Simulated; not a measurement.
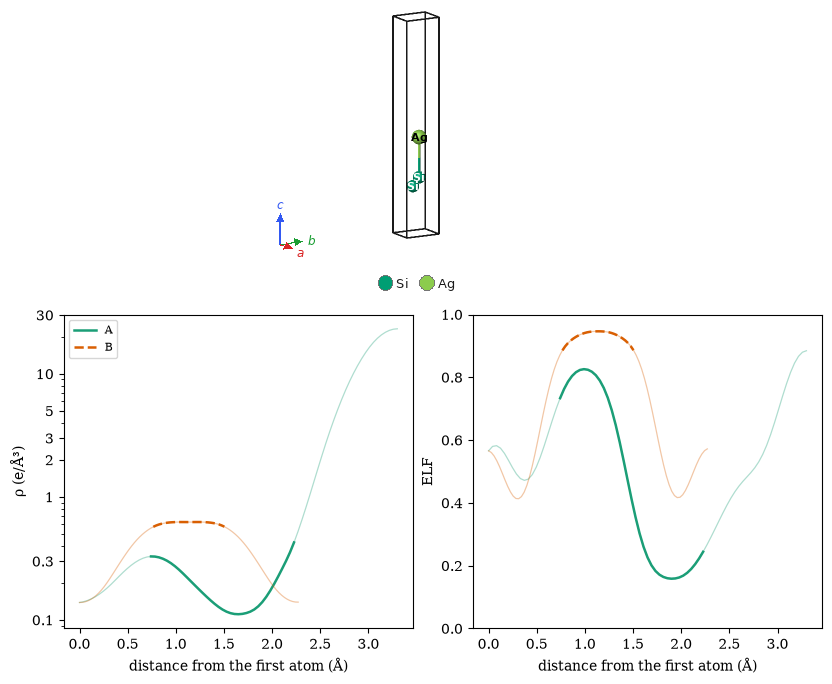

*Si$_{2}$Ag (slab). Valence electron density and ELF along straight lines between neighbouring atoms. Thin, pale parts lie inside the atomic spheres. The structure is drawn too.*

A point of a scan over the structure, not its minimum; not relaxed (largest force 0.5 eV/Å); PAW files of the earlier set (soft_1); the program warned that a starting moment wasn't kept; spin-polarised, but the moments vanished.

Theory: DFT PBE+D3(BJ), scalar-relativistic, plane waves, PAW.

The density is the valence pseudo-density of a PAW calculation; it isn't the true density close to the nuclei.

### Which curve belongs to which contact (Si–Ag and Si–Si)? The first atom named is at distance zero.

Curve A: Si–Ag (3.30 Å): ρ is about 0.11 e/Å³ halfway; the ELF peaks at about 0.85 in the valence shell of Si, 1.0 Å from its nucleus, and drops to about 0.15 between the two atoms. Curve B: Si–Si (2.27 Å): the density is about 0.62 e/Å³ at the midpoint; the ELF peaks at about 0.95 between the atoms.

Cost: the PBE+D3(BJ) single point behind this (3 atoms in its input) took 22 s (wall time) on one thread of Arm Neoverse V1, with a peak memory of 0.42 GiB. Launch command: `dft run input.yaml --threads 1 --pin off --max-ram 3072MiB --backend cpu --events-out ev --progress --plain --runs-dir out`. The host was shared, and the program was a development build.
